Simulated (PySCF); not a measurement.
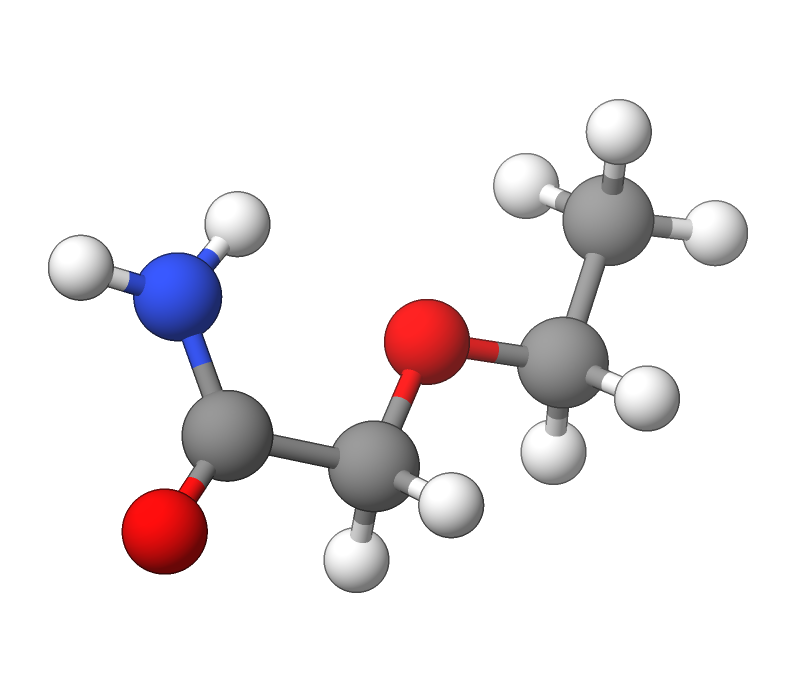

Colours: carbon grey, oxygen red, nitrogen blue, hydrogen white.

The computed structure is the end point of a PBE0-D3(BJ)/def2-SVP optimisation. No frequency run is at hand to confirm it as a minimum.

Describe the molecule.

Formula C4H9NO2. Its SMILES string is `CCOCC(N)=O`. It has no ring. Among its groups: ether, amide. Coordination: 3 C tetrahedral; 1 O bent; 1 C trigonal planar; 1 N trigonal planar.

The parts below concern this one geometry. Atoms keep their numbers from picture to picture.

Geometry

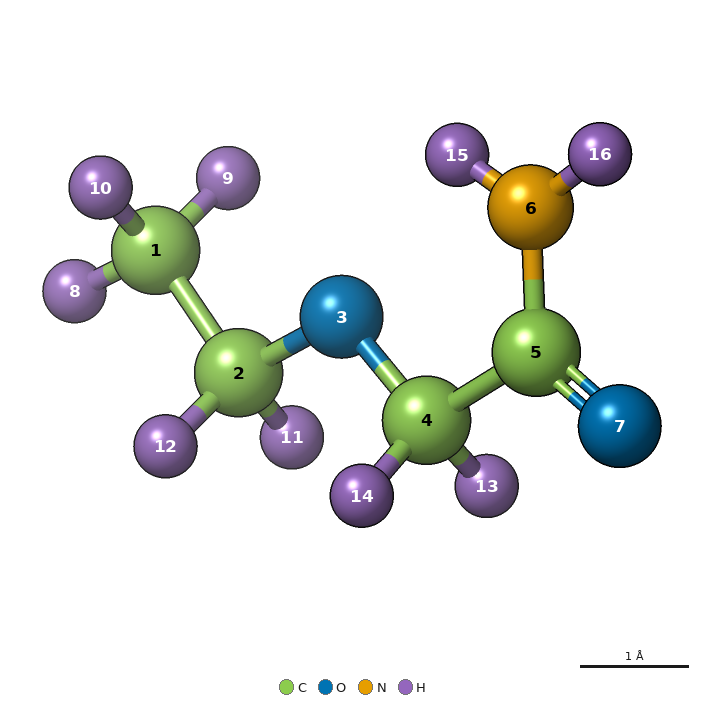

Atoms carry their numbers in the input. No frequency run is at hand to confirm it as a minimum.

Which atoms are bonded, and how long are the bonds?

| bond | length (Å) | order |
| --- | --- | --- |
| C1–C2 | 1.509 | single |
| C1–H8 | 1.100 | single |
| C1–H9 | 1.100 | single |
| C1–H10 | 1.100 | single |
| C2–O3 | 1.403 | single |
| C2–H11 | 1.109 | single |
| C2–H12 | 1.109 | single |
| O3–C4 | 1.395 | single |
| C4–C5 | 1.521 | single |
| C4–H13 | 1.108 | single |
| C4–H14 | 1.108 | single |
| C5–N6 | 1.349 | single |
| C5–O7 | 1.213 | double |
| N6–H15 | 1.011 | single |
| N6–H16 | 1.010 | single |

Excitation

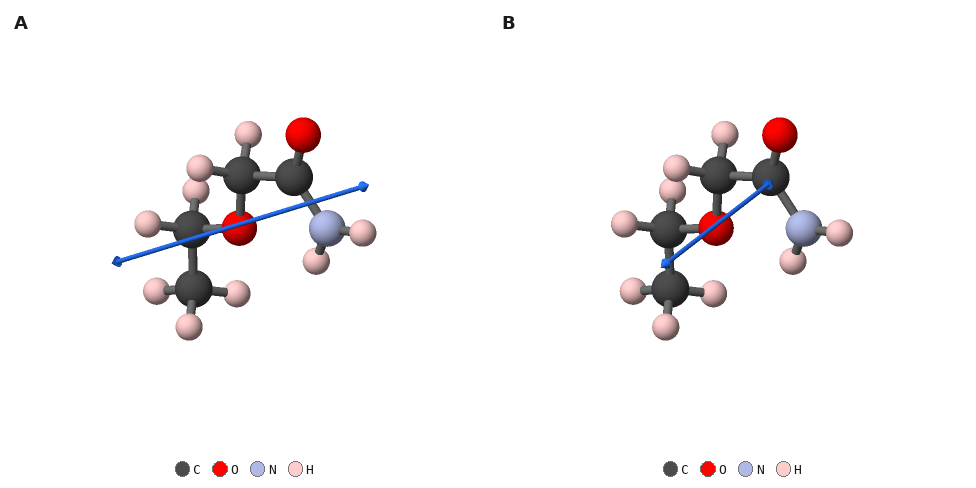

The double arrows show the directions of two transition dipoles from the ground state (lengths mean nothing). No frequency run is at hand to confirm it as a minimum. Level of theory: TDDFT B3LYP/def2-SVPD, vertical, IEF-PCM chloroform (non-equilibrium linear response), core orbitals frozen in the response (PySCF 2.14.0).

**One belongs to singlet state 2 and one to singlet state 3. Which is which?**

A: state 2, 6.80 eV (182 nm), oscillator strength 0.019, mainly HOMO−1 → LUMO (weight 0.81).
B: state 3, 6.92 eV (179 nm), oscillator strength 0.018, mainly HOMO−1 → LUMO+1 (weight 0.83).

Polarisability

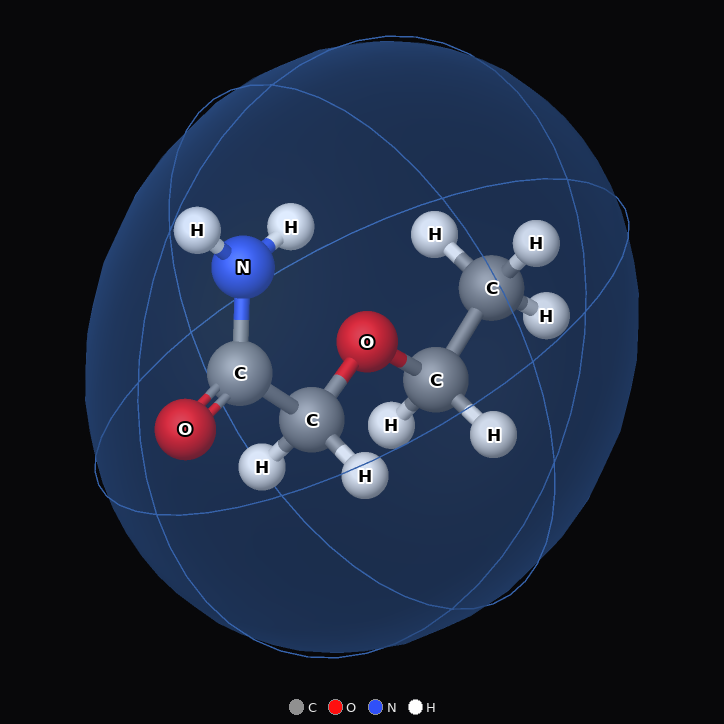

The ellipsoid shows the static dipole polarisability: its half-axes are proportional to the principal values. No frequency run is at hand to confirm it as a minimum. Computed with B3LYP/def2-SVPD in chloroform (IEF-PCM) (PySCF 2.14.0).

**Give the principal values, the mean and the anisotropy.**

Principal values 65.8, 85.7, 95.4 bohr³; mean 82.3 bohr³ (12.20 Å³); anisotropy 26.2 bohr³, so the longest axis is 1.45 times the shortest.

Charges

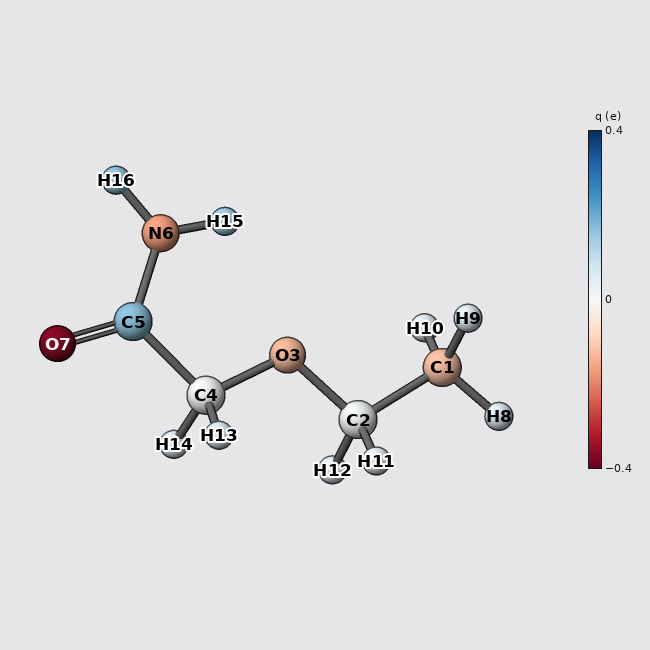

Atoms are coloured by their Hirshfeld charges. No frequency run is at hand to confirm it as a minimum. Method: PBE0/pcSseg-1 in acetone (IEF-PCM) (PySCF 2.14.0).

Give the Hirshfeld charges atom by atom.

```json
{"atom": "C1", "value (e)": "−0.12"}
{"atom": "C2", "value (e)": "0.01"}
{"atom": "O3", "value (e)": "−0.13"}
{"atom": "C4", "value (e)": "0.00"}
{"atom": "C5", "value (e)": "0.16"}
{"atom": "N6", "value (e)": "−0.16"}
{"atom": "O7", "value (e)": "−0.36"}
{"atom": "H8", "value (e)": "0.05"}
{"atom": "H9", "value (e)": "0.04"}
{"atom": "H10", "value (e)": "0.04"}
{"atom": "H11", "value (e)": "0.04"}
{"atom": "H12", "value (e)": "0.04"}
{"atom": "H13", "value (e)": "0.05"}
{"atom": "H14", "value (e)": "0.05"}
{"atom": "H15", "value (e)": "0.13"}
{"atom": "H16", "value (e)": "0.15"}
```

NMR shielding

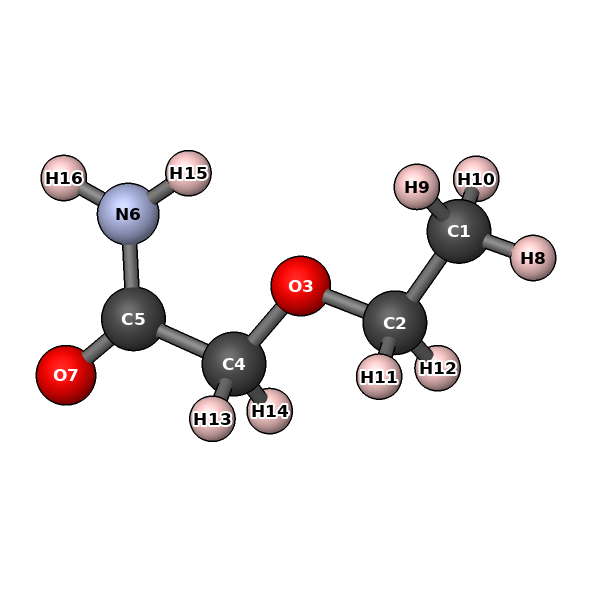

No frequency run is at hand to confirm it as a minimum. Properties computed with GIAO PBE0/pcSseg-1 NMR shielding, non-relativistic, IEF-PCM acetone (PySCF 2.14.0). Principal shieldings σ11 ≤ σ22 ≤ σ33, span Ω = σ33 − σ11, skew κ = 3(σiso − σ22)/Ω.

**Which O atom has the most anisotropic shielding?**

O7, with a span of 602 ppm.

Give the shielding tensors of the O atoms.

| atom | σ11 | σ22 | σ33 | σiso | Ω | κ |
| --- | --- | --- | --- | --- | --- | --- |
| O3 | 237.7 | 322.4 | 336.9 | 299.0 | 99.2 | −0.71 |
| O7 | −254.6 | −138.1 | 347.9 | −14.9 | 602.4 | 0.61 |

Shieldings and span in ppm.

Wall times with 16 atoms in the input: PBE0/pcSseg-1 NMR shielding, 23 s; TDDFT B3LYP/def2-SVPD, 40 s; PBE0-D3(BJ)/def2-SVP geometry optimisation, 44 s. They ran on one thread (processor not recorded). The times give a sense of scale, and aren't a controlled comparison.
